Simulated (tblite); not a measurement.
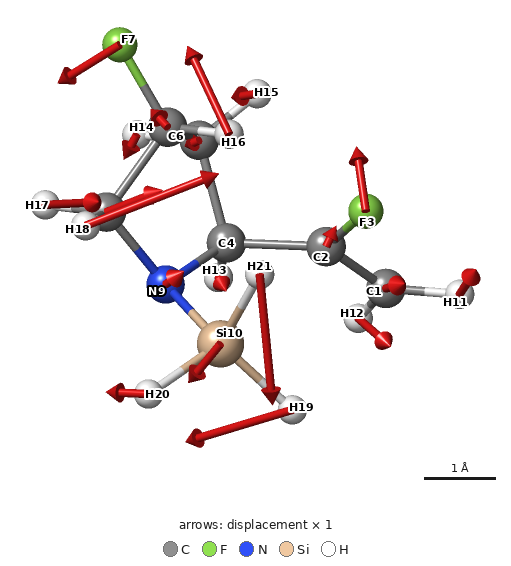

A relaxation of C$_{6}$H$_{11}$F$_{2}$NSi. The starting structure is drawn; red arrows show the displacements, at their true length. The two geometries are superimposed by the best rigid fit.

A ball-and-stick model, seen from a free direction.

These are results of tblite 0.8.0, GFN2-xTB geometry optimisation, gas phase, not measurements. 

What did the optimiser do to the structure, and how much energy did it gain?

Answer. The energy falls by 86.0 kJ/mol in 233 geometry steps. The atom that moves furthest after the best rigid fit is an H atom (2.06 Å). By element the largest moves are H 2.06 Å, F 1.19 Å, C 1.03 Å, Si 0.85 Å, N 0.44 Å. Near-neighbour distances that change, for instance: C–Si 2.826 → 3.444 Å, N–Si 1.765 → 1.716 Å, C–C 1.470 → 1.507 Å, C–C 1.500 → 1.536 Å. Bond angles that change, for instance: C–N–Si 108.6° → 123.9°, F–C–C 126.4° → 113.8°, C–C–C 118.0° → 127.0°. Among other motions, torsion angles change about C–C by about 65°, C–C by about 40°, C–C by about 20°. Cost: 2.2 s on 1 thread of Arm Neoverse V1 (shared host).
